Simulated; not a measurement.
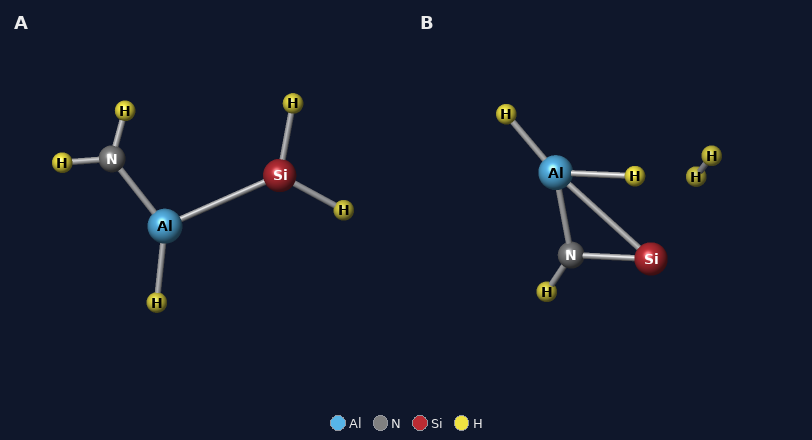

2 stationary structures of one formula. State: charge +1, singlet. Geometries: PBE0-D4/def2-TZVP. Electronic energies: RHF-CCSD(T) (frozen core)/def2-TZVPP, without zero-point energy. No frequency run is at hand to confirm each as a minimum. Each is one conformer, not always the lowest.

Question: Rank them by energy, lowest first.

Answer: B is lowest (C1); A lies 0.222 eV above it (Cs).

Give E(B) − E(A) in eV at these levels too: r2SCAN-D4/def2-TZVPP; RHF-CCSD(T) (frozen core)/def2-TZVPP; PBE-D4/def2-TZVPP; B3LYP-D4/def2-TZVPP; PBE0-D4/def2-TZVPP; ωB97M-V/def2-TZVPP; PBE0-D4/def2-TZVP.

```
                               level  E(B) − E(A) (eV)
                r2SCAN-D4/def2-TZVPP            −0.186
RHF-CCSD(T) (frozen core)/def2-TZVPP            −0.222
                   PBE-D4/def2-TZVPP            −0.219
                 B3LYP-D4/def2-TZVPP            −0.202
                  PBE0-D4/def2-TZVPP            −0.144
                  ωB97M-V/def2-TZVPP            −0.365
                   PBE0-D4/def2-TZVP            −0.158
```

Cost: 14 timed runs behind this (inputs of 8 atoms) took 1.2 to 43 s of wall time each (median 3 s), on 2 threads of Intel Xeon Platinum 8488C. Among them: PBE-D4/def2-TZVPP (2 runs), 1.2 to 1.7 s each; PBE0-D4/def2-TZVP (2 runs), 25 to 43 s each. This isn't a like-for-like benchmark. The hosts were shared with other jobs. The program was a development build.
